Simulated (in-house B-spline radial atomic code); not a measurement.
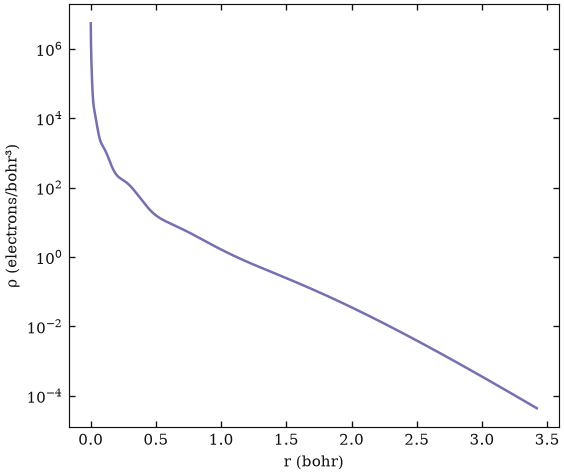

The Am⁹⁺ ion; electrons: [Xe] 4f14 5d10 5f3 6s2 6p3 (open shells shared over both j by 2j + 1). All numbers are computed, not measured: Dirac-Coulomb LDA (Slater, PW92), spherical fractional occupations, Fermi nucleus, basis-set limit (an in-house B-spline radial code).

```
Z = 95
electrons = 86.0
configuration = [Xe] 4f14 5d10 5f3 6s2 6p3
hamiltonian = dirac
method = lda,pw
spin_polarised = False
nucleus = fermi
rms_radius = 5.9048
mass_number = 243
atomic_mass = 243.061379889
speed_of_light = 137.035999084
```

The plot shows the electron density ρ(r) on a logarithmic scale.

### What does the plot show?

The density falls from 5.5×10⁶ electrons/bohr³ at the inner end (r = 0.00021 bohr) to 0.001 at r = 2.79 bohr, a common measure of the size of an atom or ion. The steps in the slope mark the shells; the radial density has its minima at 0.017, 0.071 and 0.20 bohr.

The run behind this needed 2.4 s of wall time on one thread (processor not recorded).
